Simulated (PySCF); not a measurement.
BFH3N

The calculation's input:

```
{"job": {"kind": "nmr", "xc": "PBE0", "basis": "pcSseg-1"}, "charge": 0, "multiplicity": 1}
N     -0.719407    -0.009212     0.011773
B      0.660891    -0.064075    -0.007801
F      1.325802     1.078655    -0.183180
H     -1.315439    -0.806503     0.136346
H     -1.221052     0.855820    -0.100285
H      1.272327    -1.052695     0.121572
```

Command:

```sh
OMP_NUM_THREADS=1 python probes_run.py task.json out
```

Geometry: GFN2-xTB.

Computed with PBE0/pcSseg-1, SCF density, gas phase, non-relativistic in PySCF.

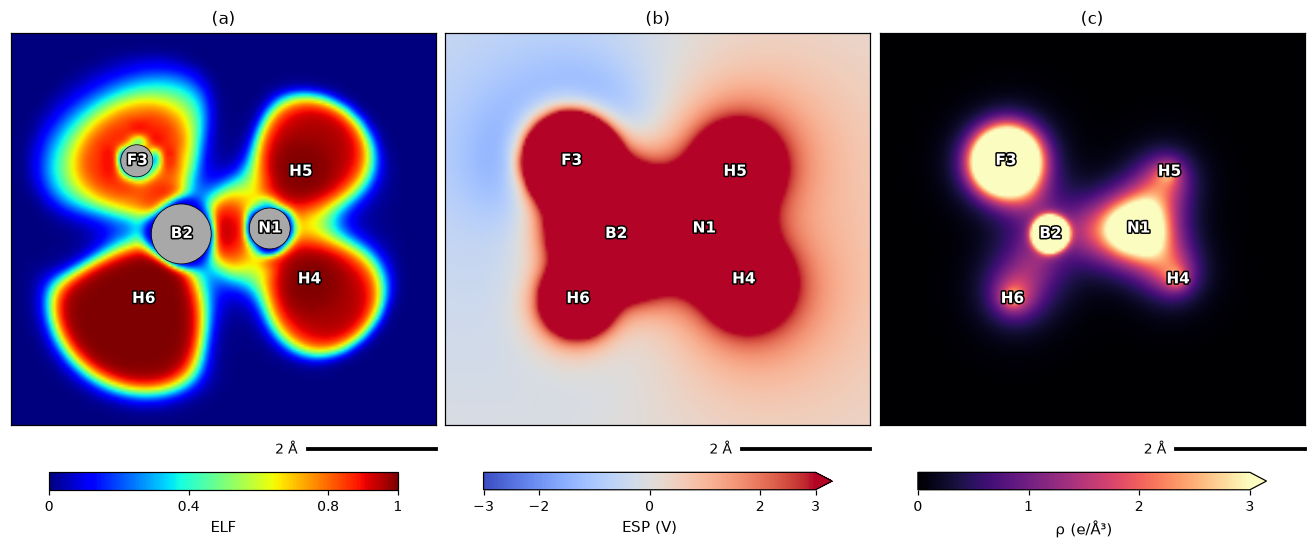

Figure 1. (a) ELF; (b) electrostatic potential; (c) electron density on the molecular plane. Grey discs cover the atomic cores in the ELF map.

### What do the fields say about this system?

The section cuts through N, B, F and H sites. B–F (1.33 Å): ρ is about 2.1 e/Å³ halfway; the ELF peaks at about 0.85 between the atoms; a shared but strongly polarised pair. B–N (1.38 Å): the density is about 2 e/Å³ at the midpoint; the ELF peaks at about 0.95 between the atoms, as expected for a polar covalent bond. N–H (1.00 Å): ρ at the midpoint is about 2.9 e/Å³; the ELF climbs to about 1 towards the hydrogen, as it does in any bond to H (a covalent bond by its length). B–H (1.17 Å): ρ at the midpoint is about 1.3 e/Å³; the ELF climbs to about 1 towards the hydrogen (a covalent bond by its length). The ELF also peaks beside F3, away from the bonds: lone-pair regions. In this plane, outside the dense part of the molecule, the potential is most negative (−1.3 V) near F3.

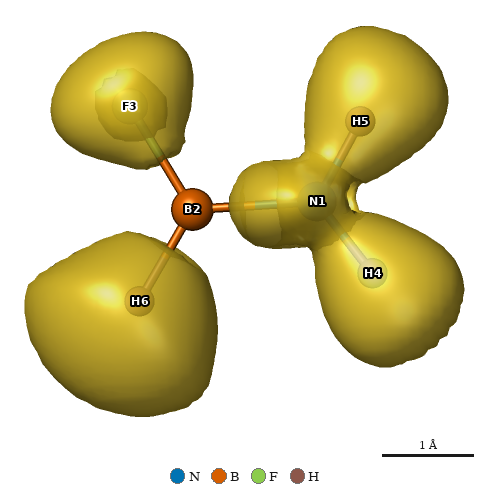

Figure 2. Isosurface of the ELF at 0.75 (yellow), seen across its widest extent. Only the valence region is drawn (cores and ρ < 0.01 e/Å³ removed).

### What do the ELF domains correspond to?

At this value the surface marks out one region around a hydrogen nucleus, one region on F in which the atom's valence shell and bonds are merged and one joined region spread over several atoms (H, N), in which their bonds and any lone pairs are merged.

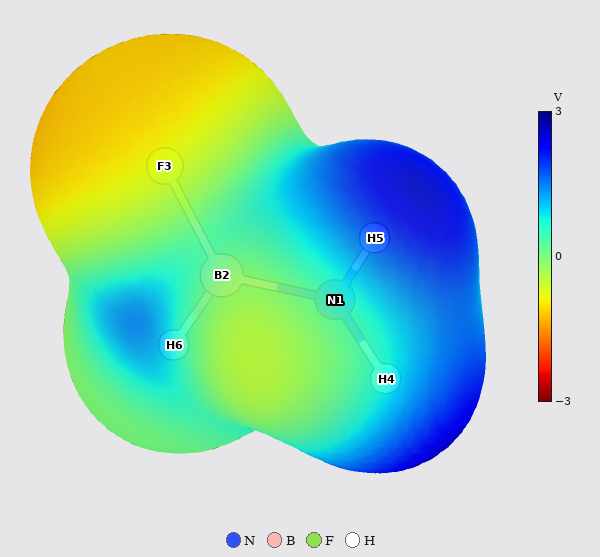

Figure 3. The molecular electrostatic potential painted on the density surface at 0.004 e/bohr³, seen at a tilt; red is negative and blue positive.

### Which sites attract a positive test charge, and which a negative one?

A positive charge is drawn to the negative regions and a negative charge to the positive ones. The most negative region (about −1.3 V, or −30 kcal/mol for a unit charge) lies over F3, the most positive (about +2.6 V, or +60 kcal/mol for a unit charge) over H4.

### What dipole moment does the calculation give?

Its dipole moment is 2.51 D.

Time and hardware: the PBE0/pcSseg-1 NMR shielding run behind this (6 atoms in its input) took 3 s of wall time on one thread of Arm Neoverse V2, with a peak memory of 0.3 GiB. The host was shared with other jobs, which can slow a run.
